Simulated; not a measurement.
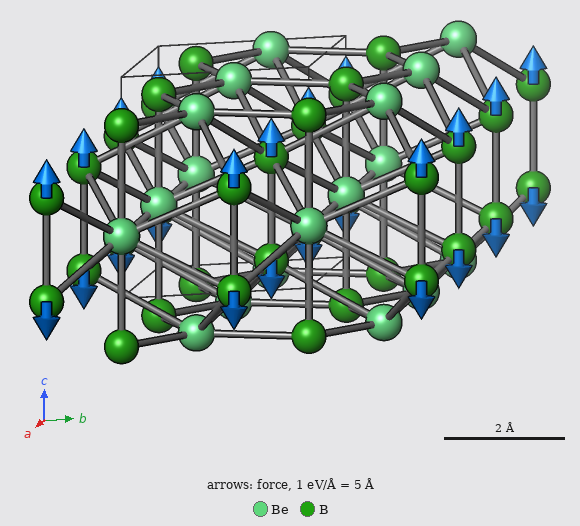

Starting geometry of solid Be2B3 (a generated structure, set up in P-6m2) with the computed forces as blue arrows. A ball-and-stick model of the cell of the calculation, repeated 3 × 2 × 1 with one cell outlined, seen slightly off an axis.

All numbers below come from DFT PBE, scalar-relativistic, plane waves, PAW.

The input:
```yaml
crystal:
  lattice:
    - [3.310818709, 0.0, 0.0]
    - [-1.6554093545, 2.8672531094, 0.0]
    - [0.0, 0.0, 3.7390043326]
  atoms:
    - { symbol: Be, position: [0.6666666667, 0.3333333333, 0.5] }
    - { symbol: Be, position: [0.3333333333, 0.6666666667, 0.0] }
    - { symbol: B, position: [0.0, 0.0, 0.7344940982] }
    - { symbol: B, position: [0.0, 0.0, 0.2655059018] }
    - { symbol: B, position: [0.6666666667, 0.3333333333, 0.0] }
basis:
  ecutwfc: 420
kpoints:
  mp_grid: { grid: [15, 15, 10] }
hamiltonian:
  xc: pbe
scf:
  occupations: { method: gaussian, width: 0.1 }
output:
  forces: true
  stress: true
  eigenvalues: true
relax:
  adjacent_minimum: "off"
  f_tol: 0.01
  max_steps: 80
  cell: { stress_tol: 0.05 }
```

Command:
```bash
dft run input.yaml --threads 1 --pin off --max-ram 2048MiB --backend cpu --events-out ev --progress --plain --runs-dir out
```

### What follows when this structure is relaxed?

It isn't relaxed: the largest force vector, on B atoms, is 0.13 eV/Å. The atoms end up moving mostly along the starting forces (cosine between the two patterns 1.00). The largest moves relative to the cell, 0.054 Å, are those of B3 and B4. B4 goes along −c. Be stays in place. The volume changes by +6.9 %, with a = b 3.311 → 3.540 Å (+6.9 %), c 3.739 → 3.498 Å (−6.4 %). Among the contacts that change: B3–B4 1.985 → 1.750 Å, Be2–B5 1.912 → 2.044 Å, Be1–B5 1.870 → 1.749 Å, Be1–B3 2.103 → 2.223 Å. The space group stays P-6m2 (No. 187). The energy falls by 0.119 eV per cell of the calculation in 12 accepted moves (16 points after the start). The largest force component goes from 0.13 to 0.00025 eV/Å. Pressure: 0.82 GPa at the start and −0.01 GPa at the end. The line search rejected the trial steps at points 10, 11 of the run, counted from 0. The SCF was repeated twice at an unchanged geometry on a basis and grid sized afresh for the cell, which shifted the energy by 6.5 meV per cell of the calculation at most. Cost: 2.4 min on 1 thread of Arm Neoverse V1 (shared host), peak memory 0.38 GiB.
